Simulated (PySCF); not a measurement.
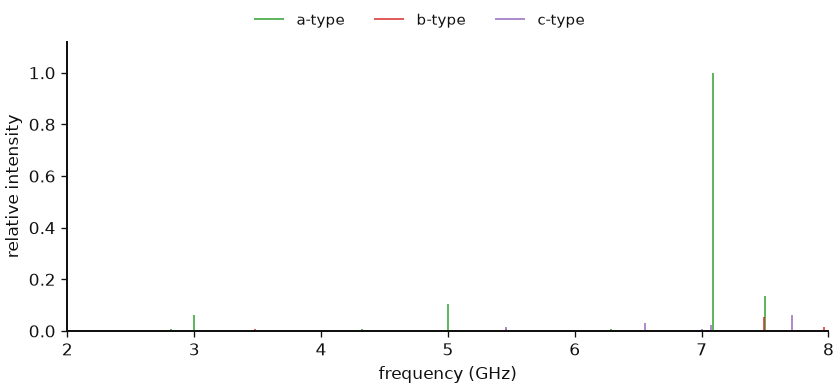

SiNH₅S, SMILES N[SiH2]S. Simulated rotational absorption lines between 2 and 8 GHz at 5 K: rigid rotor with the equilibrium constants and dipole of one optimised conformer (PBE0-D3(BJ)/def2-SVP, PySCF 2.14.0), commonest isotopes; no centrifugal distortion, hyperfine structure, internal rotation or nuclear-spin weights; lines within 1 MHz of each other are summed. Lines of different type are drawn apart.

Q: What are the rotational constants, and what kind of rotor is it?

A: Rotational constants A, B, C = 16.91, 3.794, 3.293 GHz; Ray's κ = −0.93, a near-prolate asymmetric top.

Q: Assign the strongest lines, as J(Ka,Kc).

A:
```
 GHz   upper   lower  type  relative intensity
7.09  1(0,1)  0(0,0)     a                1.00
7.50  5(1,4)  5(1,5)     a                0.14
5.00  4(1,3)  4(1,4)     a                0.10
7.71  7(1,7)  7(0,7)     c                0.06
3.00  3(1,2)  3(1,3)     a                0.06
7.49  6(1,5)  5(2,4)     b                0.05
6.56  8(1,8)  8(0,8)     c                0.03
7.07  3(0,3)  2(1,1)     c                0.02
```

Caveats: coarse grid, loose stop and no frequency check, small forces are noise and the end may be a saddle.

The PBE0-D3(BJ)/def2-SVP geometry optimisation behind this (8 atoms in its input) took 16 s on one thread of Arm Neoverse V1, with a peak memory of 0.33 GiB. The host was shared with other jobs.
